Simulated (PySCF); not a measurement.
# Li: atomic calculation

Li, configuration 1s2 2s1, multiplicity 2. Computed at this level: unrestricted HF, STO-3G, non-relativistic, point nucleus (PySCF).

**Input**
```python
from pyscf import gto, scf, dft, mp, cc
import basis_set_exchange as bse
mol = gto.M(atom="Li 0 0 0", charge=0, spin=1, symmetry="D2h",
            basis=gto.basis.parse(bse.get_basis("STO-3G", elements=["Li"], fmt="nwchem", header=False)))
mf = scf.UHF(mol)
mf.irrep_nelec = {'Ag': (2, 1)}
mf.kernel()
```

The script is an equivalent of what the driver set up; the driver started from orbitals of its own, so the log can be shorter than this script's would be, and it computed the properties (radii, ⟨L²⟩, response) afterwards. It held the occupations shell by shell, which the script's counts by irreducible representation don't always enforce.

Launched within a batch (the task file carries these settings):
```bash
OMP_NUM_THREADS=1 python <driver script> TASK.json OUT
```

**The program's output (extracts)**
```
damping factor = 0
level_shift factor = 0
DIIS = <class 'pyscf.scf.diis.CDIIS'>
diis_start_cycle = 1
diis_space = 10
diis_damp = 0
SCF conv_tol = 1e-09
SCF conv_tol_grad = None
number electrons alpha = 2  beta = 1
cycle= 1 E= -7.31552600555543  delta_E= 8.88e-16  |g|= 6.94e-16  |ddm|= 1.67e-15
converged SCF energy = -7.31552600555543  <S^2> = 0.75  2S+1 = 2
```

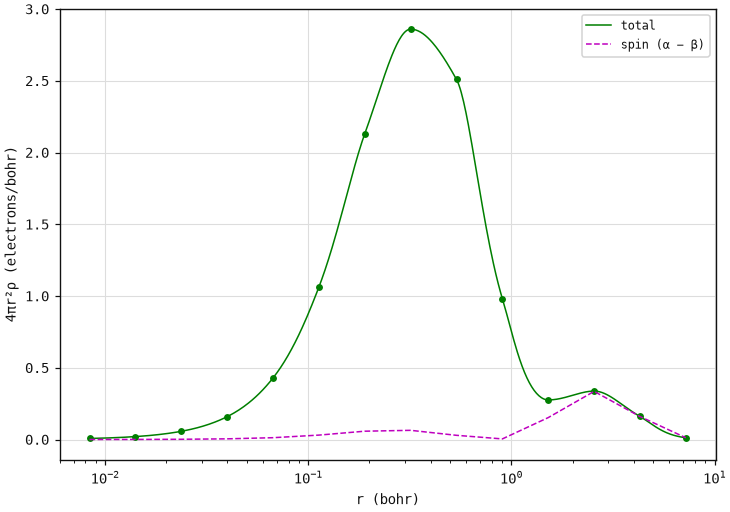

Spherically averaged radial density 4πr²ρ of the mean field and its spin part; markers are the stored points, which are sparse, and the line is a monotone interpolation between them. The largest stored value is 2.86 electrons/bohr at r = 0.32 bohr. Root-mean-square radii of the shells: 1s 0.664, 2s 3.49 bohr.

**What the run reported**

- outcome: converged
- total energy: −7.315526 hartree
- kinetic energy: 7.429424 hartree
- −E/T (1 by the virial theorem at the basis-set limit): 0.9847
- ⟨S²⟩: 0.750
- SCF iterations: 1
- hardware: 1 thread of Arm Neoverse V1, 23 GiB of memory available, shared host

**What is odd here**

The input is odd on purpose: minimal basis. The program ran to the end. Its numbers are those of this setting; this run alone doesn't show how far the oddity moves them.

Run time: the PySCF run behind this needed 0.02 s (wall time) on one thread of Arm Neoverse V1. The machine was shared with other jobs. Work shared with other runs, such as the integrals, isn't counted.
